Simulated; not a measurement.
# Mo/AlN/W: conductance against the thickness of the layer, part 5 of 6

Wanted: T(E), the conductance and its decay constant for Mo/AlN/W. The lower electrode is Mo bcc(001), the upper one W bcc(001); the barrier is AlN zinc blende(001) (Al and N faces). In the first transport cell, after relaxation, the nearest pair of electrode and barrier is Mo–Al at 2.82 Å, at a slant, at the lower face and W–N at 2.50 Å, at a slant, at the upper one. All share a net of side 3.15 Å, which strains the lower electrode by +0.0 %, the upper one by -0.6 % and the barrier by +1.2 %, against typed lattice constants near PBE's. The first steps treat the bulk electrodes alone.

PBE DFT, plane waves, PAW files (the session's first sound run).

So far, transmission at the energy nearest the Fermi level, one spin: step 5 (T(E) of the junction) 0.00227; step 6 (26 atoms, atomic planes in the barrier 4, gap between the …) 0.0584; step 7 (28 atoms, atomic planes in the barrier 6, gap between the …) 0.0184. Also channels at the energy nearest the Fermi level, one spin: step 5 1.62.

### Step 8. Conductance, 30 atoms

Level of this step: PBE DFT, plane waves, PAW files; ballistic transmission by layer matching between semi-infinite leads.

System of this step: Mo/AlN/W. The cell holds 30 atoms: 11 Mo, 4 Al, 4 N and 11 W. Its edges and angles: a = 3.150 Å, b = 3.150 Å, c = 56.326 Å, α = 90.0°, β = 90.0°, γ = 90.0°. Regions: left electrode, 11 atoms (11 Mo); barrier, 8 atoms (4 Al and 4 N); right electrode, 11 atoms (11 W). Vacuum lies along c.

Barrier layers are added or taken out in the middle, and the relaxed faces stay.

Input file input.yaml:

```yaml
crystal:
  lattice:
    - [3.15, 0.0, 0.0]
    - [0.0, 3.15, 0.0]
    - [0.0, 0.0, 56.3262230496]
  atoms:
    - { symbol: Mo, position: [0.0, 0.0, 0.1242760409] }
    - { symbol: Mo, position: [0.5, 0.5, 0.1523909621] }
    - { symbol: Mo, position: [0.0, 0.0, 0.1805058833] }
    - { symbol: Mo, position: [0.5, 0.5, 0.2086208045] }
    - { symbol: Mo, position: [0.0, 0.0, 0.2367357257] }
    - { symbol: Mo, position: [0.5, 0.5, 0.2648506469] }
    - { symbol: Mo, position: [0.0, 0.0, 0.2929655681] }
    - { symbol: Mo, position: [0.5, 0.5, 0.3210804893] }
    - { symbol: Mo, position: [0.0, 0.0, 0.3491954105] }
    - { symbol: Mo, position: [0.5, 0.5, 0.3773103316] }
    - { symbol: Mo, position: [0.0, 0.0, 0.4025266814] }
    - { symbol: Al, position: [0.5, 0.5, 0.4332480866] }
    - { symbol: "N", position: [0.0, 0.5, 0.4542019797] }
    - { symbol: Al, position: [0.0, 0.0, 0.4729858502] }
    - { symbol: "N", position: [0.5, 0.0, 0.4926425807] }
    - { symbol: Al, position: [0.5, 0.5, 0.5114819532] }
    - { symbol: "N", position: [0.0, 0.5, 0.5311941383] }
    - { symbol: Al, position: [0.0, 0.0, 0.5503859387] }
    - { symbol: "N", position: [0.5, 0.0, 0.5720122342] }
    - { symbol: W, position: [0.0, 0.5, 0.5921089085] }
    - { symbol: W, position: [0.5, 0.0, 0.6193191645] }
    - { symbol: W, position: [0.0, 0.5, 0.6478085862] }
    - { symbol: W, position: [0.5, 0.0, 0.6762980078] }
    - { symbol: W, position: [0.0, 0.5, 0.7047874294] }
    - { symbol: W, position: [0.5, 0.0, 0.733276851] }
    - { symbol: W, position: [0.0, 0.5, 0.7617662726] }
    - { symbol: W, position: [0.5, 0.0, 0.7902556942] }
    - { symbol: W, position: [0.0, 0.5, 0.8187451159] }
    - { symbol: W, position: [0.5, 0.0, 0.8472345375] }
    - { symbol: W, position: [0.0, 0.5, 0.8757239591] }
kpoints:
  mp_grid: { grid: [8, 8, 1] }
scf:
  occupations: { method: fermi_dirac, width: 0.1 }
  max_iter: 150
hamiltonian:
  xc: pbe
output:
  transmission:
    kmesh: [26, 26]
    e_range: [-0.26, 0.27]
    de: 0.0375
    leads: [[4, 5], [24, 25]]
```

On the command line:

```bash
$ dft run input.yaml --threads 4 --pin off --max-ram 12288MiB --backend cpu --events-out ev --progress --plain --runs-dir out
```

Numbers of over 12 decimals in the logs are rounded to 6 here.

Output:

```text
[...]
Crystal: 30 atoms, lattice volume = 558.897 Å³
Basis set: ecut = 420 eV, 11029 PW (Γ)
Bands: 204, of which v1, the nominal top of the filled ones, is band 170 counted from 1 (169 counted from 0)
Symmetry: 4 space group operations
[...]
k-points: 25 of 64
[...]
channels       : 1.606509e0 a spin
[...]
slowest decay  : 0.0162 /Å at (0.1923, 0.2308)
[...]
filled         : 36.4 meV under the level at which it is neutral
    channels       : 1.198225e0 a spin
[...]
slowest decay  : 0.0354 /Å at (0.4231, 0.4231)
  junction   : crystal 0 to crystal 1, 14.82 to 41.20 Å
    transmission   : 3.611542e-3 a spin
[...]
resistance     : 2.8890e-1 Ω µm² beyond half of each lead's own
[key lines of the parts left out:]
SCF converged after 10 iterations
Free energy (F): -172436.404163 eV
Fermi energy:    14.063451 eV
```

Wall time 12 min (4 threads of Intel Xeon Platinum 8488C (Sapphire Rapids), shared host); peak memory 3.6 GiB; 31 min of CPU time.

G = 3.5e12 S/m² (1/G = 0.290 Ω µm²), 0.23 times the step before of this kind. The largest error estimate is 122 %, from the leads' potential steps. In the worse lead the potential repeats within 60 meV, which the program flags as too much for a lead, so G carries that doubt.

### Step 9. Conductance on a fine mesh, atomic planes in the barrier 10, gap between the electrodes 12.85 Å

System of this step: Mo/AlN/W. The cell holds 32 atoms: 11 Mo, 5 Al, 5 N and 11 W. Its edges and angles: a = 3.150 Å, b = 3.150 Å, c = 58.498 Å, α = 90.0°, β = 90.0°, γ = 90.0°. Regions: left electrode, 11 atoms (11 Mo); barrier, 10 atoms (5 Al and 5 N); right electrode, 11 atoms (11 W). Vacuum lies along c.

Barrier layers are added or taken out in the middle, and the relaxed faces stay.

Input file input.yaml:

```yaml
crystal:
  lattice:
    - [3.15, 0.0, 0.0]
    - [0.0, 3.15, 0.0]
    - [0.0, 0.0, 58.497686681]
  atoms:
    - { symbol: Mo, position: [0.0, 0.0, 0.1196628516] }
    - { symbol: Mo, position: [0.5, 0.5, 0.1467341327] }
    - { symbol: Mo, position: [0.0, 0.0, 0.1738054139] }
    - { symbol: Mo, position: [0.5, 0.5, 0.200876695] }
    - { symbol: Mo, position: [0.0, 0.0, 0.2279479762] }
    - { symbol: Mo, position: [0.5, 0.5, 0.2550192573] }
    - { symbol: Mo, position: [0.0, 0.0, 0.2820905384] }
    - { symbol: Mo, position: [0.5, 0.5, 0.3091618196] }
    - { symbol: Mo, position: [0.0, 0.0, 0.3362331007] }
    - { symbol: Mo, position: [0.5, 0.5, 0.3633043818] }
    - { symbol: Mo, position: [0.0, 0.0, 0.387584688] }
    - { symbol: Al, position: [0.5, 0.5, 0.4171656991] }
    - { symbol: "N", position: [0.0, 0.5, 0.4373417732] }
    - { symbol: Al, position: [0.0, 0.0, 0.4554283769] }
    - { symbol: "N", position: [0.5, 0.0, 0.4743554397] }
    - { symbol: Al, position: [0.5, 0.5, 0.4924954851] }
    - { symbol: "N", position: [0.0, 0.5, 0.511475944] }
    - { symbol: Al, position: [0.0, 0.0, 0.5296159894] }
    - { symbol: "N", position: [0.5, 0.0, 0.5485964483] }
    - { symbol: Al, position: [0.5, 0.5, 0.5670758394] }
    - { symbol: "N", position: [0.0, 0.5, 0.5878993559] }
    - { symbol: W, position: [0.5, 0.0, 0.6072500315] }
    - { symbol: W, position: [0.0, 0.5, 0.6334502291] }
    - { symbol: W, position: [0.5, 0.0, 0.6608821091] }
    - { symbol: W, position: [0.0, 0.5, 0.688313989] }
    - { symbol: W, position: [0.5, 0.0, 0.7157458689] }
    - { symbol: W, position: [0.0, 0.5, 0.7431777488] }
    - { symbol: W, position: [0.5, 0.0, 0.7706096287] }
    - { symbol: W, position: [0.0, 0.5, 0.7980415087] }
    - { symbol: W, position: [0.5, 0.0, 0.8254733886] }
    - { symbol: W, position: [0.0, 0.5, 0.8529052685] }
    - { symbol: W, position: [0.5, 0.0, 0.8803371484] }
kpoints:
  mp_grid: { grid: [8, 8, 1] }
scf:
  occupations: { method: fermi_dirac, width: 0.1 }
  max_iter: 150
hamiltonian:
  xc: pbe
output:
  transmission:
    kmesh: [26, 26]
    e_range: [-0.26, 0.27]
    de: 0.0375
    leads: [[4, 5], [26, 27]]
```

Output:

```text
[...]
Crystal: 32 atoms, lattice volume = 580.443 Å³
Basis set: ecut = 420 eV, 11443 PW (Γ)
Bands: 209, of which v1, the nominal top of the filled ones, is band 174 counted from 1 (173 counted from 0)
Symmetry: 4 space group operations
[...]
k-points: 25 of 64
[...]
channels       : 1.606509e0 a spin
[...]
slowest decay  : 0.0162 /Å at (0.1923, 0.2308)
[...]
filled         : 36.4 meV under the level at which it is neutral
    channels       : 1.198225e0 a spin
[...]
slowest decay  : 0.0354 /Å at (0.4231, 0.4231)
  junction   : crystal 0 to crystal 1, 14.82 to 43.37 Å
    transmission   : 1.288209e-3 a spin
[...]
resistance     : 5.2818e-1 Ω µm² beyond half of each lead's own
[key lines of the parts left out:]
SCF converged after 10 iterations
Free energy (F): -173360.601511 eV
Fermi energy:    13.876378 eV
```

Wall time 13 min (4 threads); peak memory 3.8 GiB.

One spin. Transmission, zone mean against energy, zero at the Fermi level:

```tsv
energy (eV)	transmission, zone mean
-0.260	5.2e-4
-0.223	4.9e-4
-0.185	4.8e-4
-0.147	4.8e-4
-0.110	5.9e-4
-0.072	7.0e-4
-0.035	7.5e-4
0.003	0.00129
0.040	0.00758
0.077	0.00590
0.115	0.00320
0.152	0.0107
0.190	0.00226
0.228	9.2e-4
0.265	0.00481
```

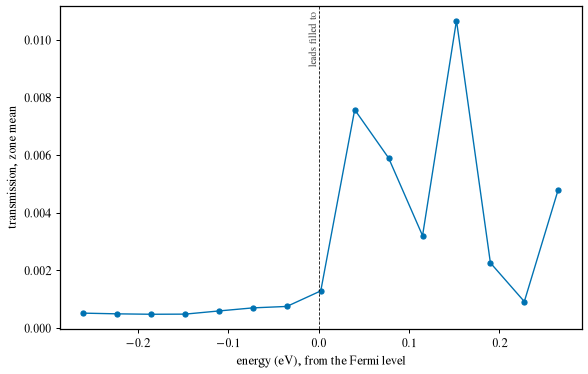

Transmission, zone mean against energy.

G = 1.9e12 S/m² (1/G = 0.529 Ω µm²), 0.55 times the step before of this kind, a change inside the error estimates. The largest error estimate is 213 %, from the leads' potential steps. In the worse lead the potential repeats within 60 meV, which the program flags as too much for a lead, so G carries that doubt.

### Step 10. Conductance, atomic planes in the barrier 12, gap between the electrodes 15.02 Å

System of this step: Mo/AlN/W. The cell holds 34 atoms: 11 Mo, 6 Al, 6 N and 11 W. Its edges and angles: a = 3.150 Å, b = 3.150 Å, c = 60.669 Å, α = 90.0°, β = 90.0°, γ = 90.0°. Regions: left electrode, 11 atoms (11 Mo); barrier, 12 atoms (6 Al and 6 N); right electrode, 11 atoms (11 W). Vacuum lies along c.

Barrier layers are added or taken out in the middle, and the relaxed faces stay.

Input file input.yaml:

```yaml
crystal:
  lattice:
    - [3.15, 0.0, 0.0]
    - [0.0, 3.15, 0.0]
    - [0.0, 0.0, 60.6691503124]
  atoms:
    - { symbol: Mo, position: [0.0, 0.0, 0.1153798918] }
    - { symbol: Mo, position: [0.5, 0.5, 0.1414822406] }
    - { symbol: Mo, position: [0.0, 0.0, 0.1675845894] }
    - { symbol: Mo, position: [0.5, 0.5, 0.1936869382] }
    - { symbol: Mo, position: [0.0, 0.0, 0.219789287] }
    - { symbol: Mo, position: [0.5, 0.5, 0.2458916358] }
    - { symbol: Mo, position: [0.0, 0.0, 0.2719939846] }
    - { symbol: Mo, position: [0.5, 0.5, 0.2980963333] }
    - { symbol: Mo, position: [0.0, 0.0, 0.3241986821] }
    - { symbol: Mo, position: [0.5, 0.5, 0.3503010309] }
    - { symbol: Mo, position: [0.0, 0.0, 0.373712299] }
    - { symbol: Al, position: [0.5, 0.5, 0.4022345498] }
    - { symbol: "N", position: [0.0, 0.5, 0.421688484] }
    - { symbol: Al, position: [0.0, 0.0, 0.439127734] }
    - { symbol: "N", position: [0.5, 0.0, 0.4573773613] }
    - { symbol: Al, position: [0.5, 0.5, 0.4748681403] }
    - { symbol: "N", position: [0.0, 0.5, 0.4931692526] }
    - { symbol: Al, position: [0.0, 0.0, 0.5106600315] }
    - { symbol: "N", position: [0.5, 0.0, 0.5289611439] }
    - { symbol: Al, position: [0.5, 0.5, 0.5464519228] }
    - { symbol: "N", position: [0.0, 0.5, 0.5647530352] }
    - { symbol: Al, position: [0.0, 0.0, 0.5825710138] }
    - { symbol: "N", position: [0.5, 0.0, 0.6026492173] }
    - { symbol: W, position: [0.0, 0.5, 0.6213072957] }
    - { symbol: W, position: [0.5, 0.0, 0.6465697387] }
    - { symbol: W, position: [0.0, 0.5, 0.6730197797] }
    - { symbol: W, position: [0.5, 0.0, 0.6994698208] }
    - { symbol: W, position: [0.0, 0.5, 0.7259198619] }
    - { symbol: W, position: [0.5, 0.0, 0.7523699029] }
    - { symbol: W, position: [0.0, 0.5, 0.778819944] }
    - { symbol: W, position: [0.5, 0.0, 0.805269985] }
    - { symbol: W, position: [0.0, 0.5, 0.8317200261] }
    - { symbol: W, position: [0.5, 0.0, 0.8581700671] }
    - { symbol: W, position: [0.0, 0.5, 0.8846201082] }
kpoints:
  mp_grid: { grid: [8, 8, 1] }
scf:
  occupations: { method: fermi_dirac, width: 0.1 }
  max_iter: 150
hamiltonian:
  xc: pbe
output:
  transmission:
    kmesh: [26, 26]
    e_range: [-0.26, 0.27]
    de: 0.0375
    leads: [[4, 5], [28, 29]]
```

Output:

```text
[...]
Crystal: 34 atoms, lattice volume = 601.990 Å³
Basis set: ecut = 420 eV, 11867 PW (Γ)
Bands: 214, of which v1, the nominal top of the filled ones, is band 178 counted from 1 (177 counted from 0)
Symmetry: 4 space group operations
[...]
k-points: 25 of 64
[...]
channels       : 1.606509e0 a spin
[...]
slowest decay  : 0.0162 /Å at (0.1923, 0.2308)
[...]
filled         : 36.4 meV under the level at which it is neutral
    channels       : 1.198225e0 a spin
[...]
slowest decay  : 0.0353 /Å at (0.4231, 0.4231)
  junction   : crystal 0 to crystal 1, 14.82 to 45.54 Å
    transmission   : 6.301361e-4 a spin
[...]
resistance     : 9.8136e-1 Ω µm² beyond half of each lead's own
[key lines of the parts left out:]
SCF converged after 11 iterations
Free energy (F): -174284.802191 eV
Fermi energy:    13.701790 eV
```

Elapsed: 11 min, on 4 threads; peak memory 4 GiB; 34 min of CPU time.

One spin. The transmission, zone mean by energy, zero at the Fermi level:

```tsv
energy (eV)	transmission, zone mean
-0.260	1.3e-4
-0.223	1.3e-4
-0.185	1.2e-4
-0.147	1.2e-4
-0.110	1.5e-4
-0.072	2.1e-4
-0.035	2.4e-4
0.003	6.3e-4
0.040	0.00247
0.077	0.00145
0.115	0.00120
0.152	0.00446
0.190	4.5e-4
0.228	4.3e-4
0.265	0.00319
```

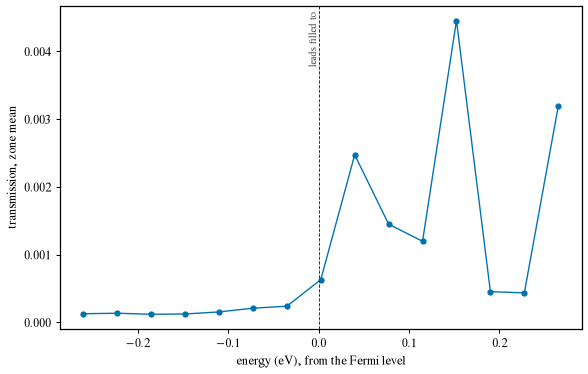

Transmission, zone mean, plotted against energy.

G = 1.0e12 S/m² (1/G = 0.982 Ω µm²), 0.54 times the step before of this kind, a change inside the error estimates. The largest error estimate is 203 %, from the leads' potential steps. In the worse lead the potential repeats within 60 meV, which the program flags as too much for a lead, so G carries that doubt.

### Step 11. Conductance, atomic planes in the barrier 14, gap between the electrodes 17.19 Å

System of this step: Mo/AlN/W. The cell holds 36 atoms: 11 Mo, 7 Al, 7 N and 11 W. Cell: a = 3.150 Å, b = 3.150 Å, c = 62.841 Å, α = 90.0°, β = 90.0°, γ = 90.0°. Regions: left electrode, 11 atoms (11 Mo); barrier, 14 atoms (7 Al and 7 N); right electrode, 11 atoms (11 W). Vacuum lies along c.

Barrier layers are added or taken out in the middle, and the relaxed faces stay.

Input file input.yaml:

```yaml
crystal:
  lattice:
    - [3.15, 0.0, 0.0]
    - [0.0, 3.15, 0.0]
    - [0.0, 0.0, 62.8406139438]
  atoms:
    - { symbol: Mo, position: [0.0, 0.0, 0.1113929282] }
    - { symbol: Mo, position: [0.5, 0.5, 0.1365933078] }
    - { symbol: Mo, position: [0.0, 0.0, 0.1617936873] }
    - { symbol: Mo, position: [0.5, 0.5, 0.1869940669] }
    - { symbol: Mo, position: [0.0, 0.0, 0.2121944464] }
    - { symbol: Mo, position: [0.5, 0.5, 0.237394826] }
    - { symbol: Mo, position: [0.0, 0.0, 0.2625952055] }
    - { symbol: Mo, position: [0.5, 0.5, 0.2877955851] }
    - { symbol: Mo, position: [0.0, 0.0, 0.3129959646] }
    - { symbol: Mo, position: [0.5, 0.5, 0.3381963441] }
    - { symbol: Mo, position: [0.0, 0.0, 0.3607986336] }
    - { symbol: Al, position: [0.5, 0.5, 0.3883352951] }
    - { symbol: "N", position: [0.0, 0.5, 0.4071169967] }
    - { symbol: Al, position: [0.0, 0.0, 0.4239536317] }
    - { symbol: "N", position: [0.5, 0.0, 0.4415726414] }
    - { symbol: Al, position: [0.5, 0.5, 0.4584590247] }
    - { symbol: "N", position: [0.0, 0.5, 0.4761277403] }
    - { symbol: Al, position: [0.0, 0.0, 0.4930141236] }
    - { symbol: "N", position: [0.5, 0.0, 0.5106828392] }
    - { symbol: Al, position: [0.5, 0.5, 0.5275692225] }
    - { symbol: "N", position: [0.0, 0.5, 0.5452379382] }
    - { symbol: Al, position: [0.0, 0.0, 0.5621243215] }
    - { symbol: "N", position: [0.5, 0.0, 0.5797930371] }
    - { symbol: Al, position: [0.5, 0.5, 0.5969953138] }
    - { symbol: "N", position: [0.0, 0.5, 0.6163797129] }
    - { symbol: W, position: [0.5, 0.0, 0.6343930596] }
    - { symbol: W, position: [0.0, 0.5, 0.6587825563] }
    - { symbol: W, position: [0.5, 0.0, 0.6843186136] }
    - { symbol: W, position: [0.0, 0.5, 0.7098546709] }
    - { symbol: W, position: [0.5, 0.0, 0.7353907281] }
    - { symbol: W, position: [0.0, 0.5, 0.7609267854] }
    - { symbol: W, position: [0.5, 0.0, 0.7864628427] }
    - { symbol: W, position: [0.0, 0.5, 0.8119988999] }
    - { symbol: W, position: [0.5, 0.0, 0.8375349572] }
    - { symbol: W, position: [0.0, 0.5, 0.8630710145] }
    - { symbol: W, position: [0.5, 0.0, 0.8886070718] }
kpoints:
  mp_grid: { grid: [8, 8, 1] }
scf:
  occupations: { method: fermi_dirac, width: 0.1 }
  max_iter: 150
hamiltonian:
  xc: pbe
output:
  transmission:
    kmesh: [26, 26]
    e_range: [-0.26, 0.27]
    de: 0.0375
    leads: [[4, 5], [30, 31]]
```

Output:

```text
[...]
Crystal: 36 atoms, lattice volume = 623.536 Å³
Basis set: ecut = 420 eV, 12307 PW (Γ)
Bands: 219, of which v1, the nominal top of the filled ones, is band 182 counted from 1 (181 counted from 0)
Symmetry: 4 space group operations
[...]
k-points: 25 of 64
[...]
channels       : 1.606509e0 a spin
[...]
slowest decay  : 0.0162 /Å at (0.1923, 0.2308)
[...]
filled         : 36.5 meV under the level at which it is neutral
    channels       : 1.198225e0 a spin
[...]
slowest decay  : 0.0354 /Å at (0.4231, 0.4231)
  junction   : crystal 0 to crystal 1, 14.82 to 47.71 Å
    transmission   : 2.459735e-4 a spin
[...]
resistance     : 2.9671e0 Ω µm² beyond half of each lead's own
[key lines of the parts left out:]
SCF converged after 11 iterations
Free energy (F): -175209.003404 eV
Fermi energy:    13.539121 eV
```

Run time: 12 min. Hardware: 4 threads; peak memory 4.2 GiB; 36 min of CPU time.

One spin. Transmission, zone mean against energy, zero at the Fermi level:

```tsv
energy (eV)	transmission, zone mean
-0.260	3.0e-5
-0.223	3.1e-5
-0.185	2.8e-5
-0.147	2.9e-5
-0.110	3.3e-5
-0.072	4.3e-5
-0.035	6.2e-5
0.003	2.5e-4
0.040	5.9e-4
0.077	2.7e-4
0.115	5.3e-4
0.152	0.00127
0.190	1.2e-4
0.228	2.4e-4
0.265	4.2e-4
```

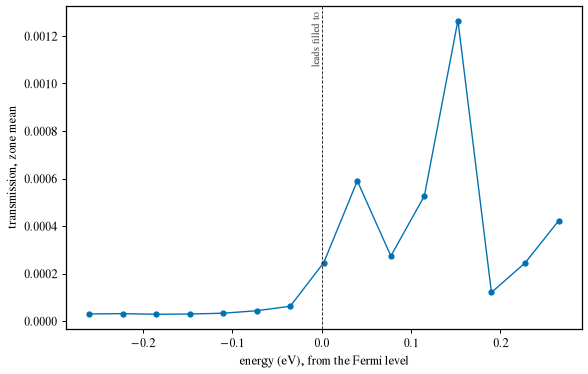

Transmission, zone mean against energy.

G = 3.4e11 S/m² (1/G = 2.97 Ω µm²), 0.33 times the step before of this kind, a change inside the error estimates. The largest error estimate is 178 %, from the leads' potential steps. In the worse lead the potential repeats within 60 meV, which the program flags as too much for a lead, so G carries that doubt.

(Part 5 of 6 ends here.)

[Logs are printed without paths, hosts, clocks, repeated set-up lines and the standing remarks that a program may print on its own settings, such as how far it seeks lower states.]

[Hosts, paths, dates, database ids (printed as entryN), source tags and the programs' standing remarks are cut or masked in the printed files.]
